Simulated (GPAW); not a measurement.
Consider rock-salt (TiN)1-x(TiC)x, x = 0.5.

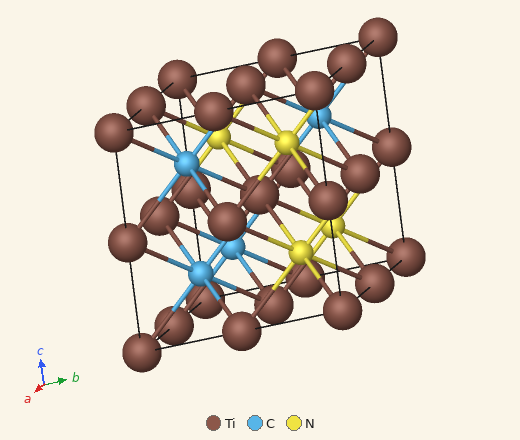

The structure (titanium brown, carbon blue, nitrogen yellow). Bonds to atoms that aren't drawn are left out. Some periodic images of atoms are drawn too.

```xyz
16
Lattice="0.0000 4.2840 4.2840 4.2840 0.0000 4.2840 4.2840 4.2840 0.0000" Properties=species:S:1:pos:R:3 pbc="T T T"
Ti    4.2867    8.5631    4.2861
C     2.1444    4.2844    4.2855
Ti    6.4265    6.4263    8.5667
C     4.2866    6.4268    4.2847
Ti    2.1447    0.0076    2.1440
N     4.2870    4.2855    6.4271
Ti    4.2716    6.4272    6.4120
N     6.4287    6.4272    6.4270
Ti    0.0181    2.1443    2.1579
C     2.1446    2.1425    2.1426
Ti    2.1443    4.2789    2.1429
N     4.2874    4.2855    2.1428
Ti    2.1469    2.1419    4.2878
N     4.2864    2.1427    4.2848
Ti    4.2870    4.2914    4.2843
C     6.4291    4.2852    4.2862
```

Absorber: atom 1, with 1 C at 2.14 Å, 1 N at 2.14 Å, 2 C at 2.14 Å and 2 N at 2.14 Å (octahedral). Method: GPAW, PBE, excited-electron core hole (neutral cell), 16-atom cell with 6.1 Å between holes, 6×6×6 k points, dipole transitions, Gaussian full width 0.94 eV up to 4 eV, rising linearly to 3.5 eV at 25 eV.

Question: What does the Ti K edge look like?

Main maxima up to 29 eV above the zero (height): 4.7 eV (0.54) and 17.3 eV (2.44). A K edge sees empty p states. The first eV above the zero hold little dipole weight, as the lowest empty bands are of d character; the main edge, of 4p character, rises through 0.6 near 9 eV above the zero. The total-energy difference is 4983.85 eV. One term is added: -22.82 eV, since the hole is spin-paired here and a spin-polarised one costs that much less in the free atom (computed apart). The photon energy is then 4961.03 eV. The tabulated edge of the element is 4966 eV. The functional leaves an error of a few eV in such absolute values.

The Ti K spectrum (energy from the lowest empty level; intensity scaled to a mean of 1 over the first 20 eV):

```
E (eV)  isotropic  ε ∥ x  ε ∥ y  ε ∥ z
  -2.0       0.00   0.00   0.00   0.00
  -0.5       0.01   0.01   0.01   0.00
   1.0       0.08   0.13   0.06   0.05
   2.5       0.24   0.33   0.23   0.16
   4.0       0.35   0.38   0.37   0.31
   5.5       0.39   0.43   0.44   0.31
   7.0       0.14   0.05   0.15   0.21
   8.5       0.53   0.35   0.54   0.71
  10.0       0.89   0.79   0.86   1.01
  11.5       0.97   0.90   0.99   1.03
  13.0       1.56   1.35   1.53   1.81
  14.5       1.70   1.72   1.71   1.68
  16.0       2.06   1.88   2.05   2.25
  17.5       2.42   2.22   2.41   2.63
  19.0       1.72   1.79   1.74   1.65
  20.5       1.22   1.33   1.22   1.12
  22.0       1.00   1.01   0.99   0.99
  23.5       0.83   0.81   0.83   0.86
  25.0       0.80   0.77   0.80   0.83
  26.5       0.98   0.95   0.99   0.99
  28.0       1.30   1.33   1.30   1.26
  29.5       1.40   1.48   1.40   1.33
```

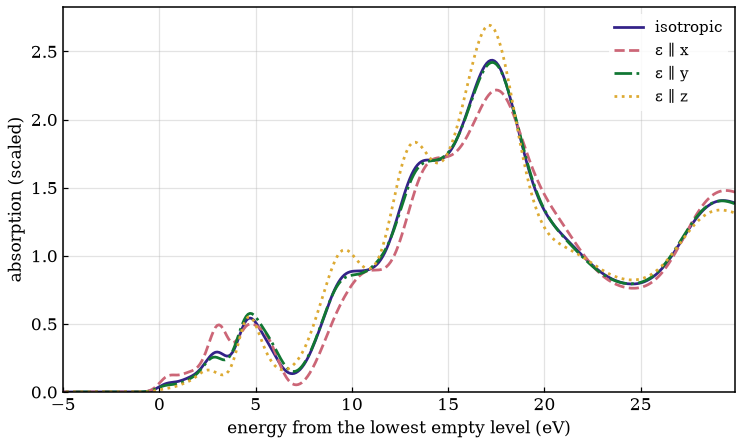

The Ti K edge.

Quadrupole 1s→3d transitions, which feed the pre-edge, are not in the dipole spectrum. The holes are only 6.1 Å apart, so the shape is probably not converged with cell size; no larger cell was run here.

What the underlying runs cost (GPAW, PBE, Ti2CN, 16 atoms, k-mesh 5×5×5, cutoff 500 eV), all on 4 MPI ranks of Arm Neoverse V1, shared host:

| run | spectrum's k-mesh | empty bands | core hole | wall time |
| --- | --- | --- | --- | --- |
| SCF | – | – | – | 3.7 min |
| core-level spectrum | 6×6×6 | 122 | XCH | 12 min |

[Banner, clock and machine lines of the logs are left out without a mark of their own.]

[Logs are printed without paths, hosts, clocks, repeated set-up lines and the standing remarks that a program may print on its own settings, such as how far it seeks lower states.]

[Hosts, paths, dates, database ids (printed as entryN), source tags and the programs' standing remarks are cut or masked in the printed files.]

[Lists of maxima count a maximum above −3 eV only where it reaches 4 % of the highest in the window and stands out from its surroundings by 2 % of it (1.5 % where it reaches 55 %); shoulders and weaker maxima are passed over, and of the rest the first, up to two pre-edge ones and the few strongest are named.]
